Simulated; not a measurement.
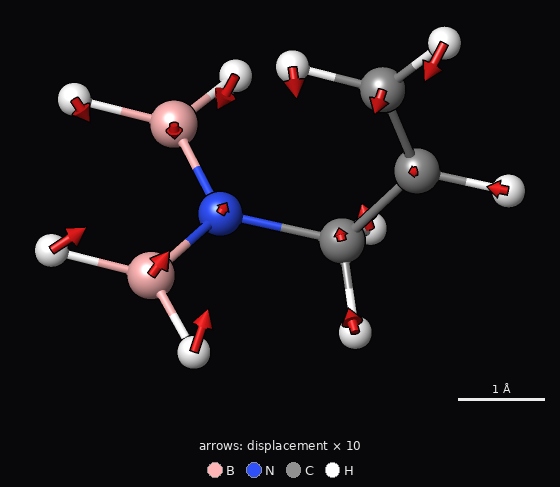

This is a relaxation of C3H9B2N. The starting structure is drawn; red arrows show the displacements, magnified 10 times. The two geometries are superimposed by the best rigid fit.

The picture is a ball-and-stick view, seen at a tilt.

The start comes from PBE-D4/def2-SVP.

Computed with RKS PBE0-D4/def2-TZVP. Set-up: force threshold 0.005 eV/Å; at most 150 steps.

Q: Atoms of which element are displaced furthest, and by how much?

A: Hydrogen: up to 0.056 Å, against 0.039 Å for boron.

Q: What did the optimiser do to the structure, and how much energy did it gain?

A: After 8 accepted moves (9 points after the start) the energy has fallen by 6.58 kJ/mol. The largest force component goes from 0.56 to 0.003 eV/Å. The line search rejected the trial step at point 3 of the run, counted from 0. The largest move after the best rigid fit is that of an H atom, 0.056 Å. By element the largest moves are H 0.056 Å, B 0.039 Å, C 0.033 Å, N 0.016 Å. Among the contacts that change: B–H 1.213 → 1.193 Å, C–C 1.343 → 1.325 Å, C–H 1.101 → 1.084 Å, C–H 1.112 → 1.095 Å.

Cost: the PBE0-D4/def2-TZVP relaxation behind this (15 atoms in its input) took 38 s of wall time on 4 threads (processor not recorded). The program was a development build.
